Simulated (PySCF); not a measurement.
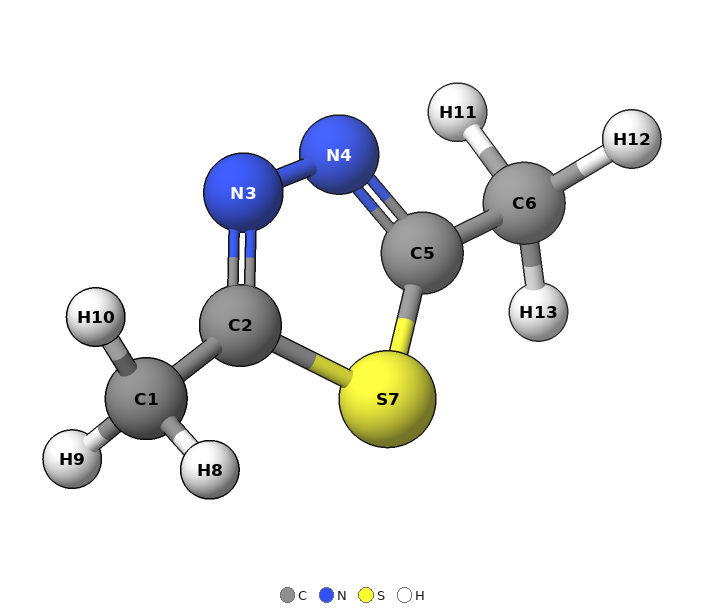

Geometry: a distorted geometry made from a computed GFN2-xTB structure, not a minimum. Electric field gradients from the ground-state density, PBE0/pcSseg-1 (PySCF 2.14.0), non-relativistic apart from any core potentials.

Give the largest field-gradient component, the quadrupole coupling constant and the asymmetry for 14N at N3 (Q = 20.44 mb), 14N at N4 (Q = 20.44 mb), 33S at S7 (Q = −67.81 mb), 2H at H8 (Q = 2.86 mb), 2H at H9 (Q = 2.86 mb), 2H at H10 (Q = 2.86 mb), 2H at H11 (Q = 2.86 mb).

```json
{"atom": "N3", "V_zz (a.u.)": "−1.078", "e²qQ/h (MHz)": "−5.18", "η": "0.05"}
{"atom": "N4", "V_zz (a.u.)": "−0.967", "e²qQ/h (MHz)": "−4.65", "η": "0.19"}
{"atom": "S7", "V_zz (a.u.)": "1.448", "e²qQ/h (MHz)": "−23.1", "η": "0.54"}
{"atom": "H8", "V_zz (a.u.)": "0.224", "e²qQ/h (MHz)": "0.150", "η": "0.06"}
{"atom": "H9", "V_zz (a.u.)": "0.243", "e²qQ/h (MHz)": "0.163", "η": "0.02"}
{"atom": "H10", "V_zz (a.u.)": "0.220", "e²qQ/h (MHz)": "0.148", "η": "0.03"}
{"atom": "H11", "V_zz (a.u.)": "0.055", "e²qQ/h (MHz)": "0.037", "η": "0.24"}
```

Cost: the PBE0/pcSseg-1 NMR shielding run behind this (13 atoms in its input) took 18 s (wall time) on one thread of Arm Neoverse V1, with a peak memory of 0.68 GiB. The host was shared with other jobs.
